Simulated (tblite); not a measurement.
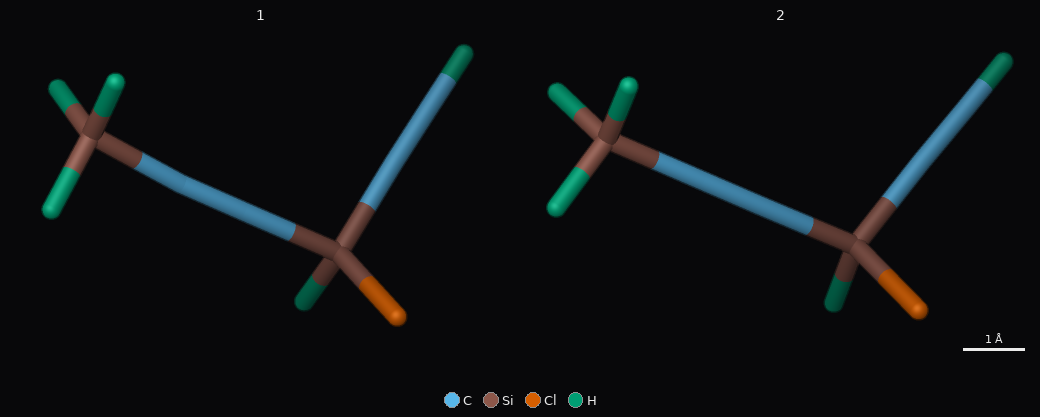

Two geometries of C₄H₅ClSi₂ (charge +1, multiplicity 2), drawn at one scale. One is the start of a relaxation, the other its converged end. Style: stick. Shown at a tilt.

Level of theory: GFN2-xTB geometry optimisation, gas phase in tblite. 

Q: Which geometry has the lower energy?

A: Structure 1 is the relaxed one. The largest move after the best rigid fit is that of an H atom, 0.40 Å. Largest moves by element: H 0.40 Å, C 0.27 Å, Si 0.15 Å, Cl 0.12 Å. Near-neighbour distances that change, for instance: Cl–Si 2.046 → 1.993 Å, C–Si 1.873 → 1.842 Å, C–Si 1.867 → 1.895 Å, H–Si 1.491 → 1.469 Å. Bond angles that change, for instance: H–Si–H 108.0° → 120.7°, C–Si–H 110.2° → 98.3°, C–Si–H 110.1° → 98.7°. After 70 geometry steps the energy has fallen by 16.9 kJ/mol. The run took 0.59 s on 1 thread of Arm Neoverse V1 (shared host).
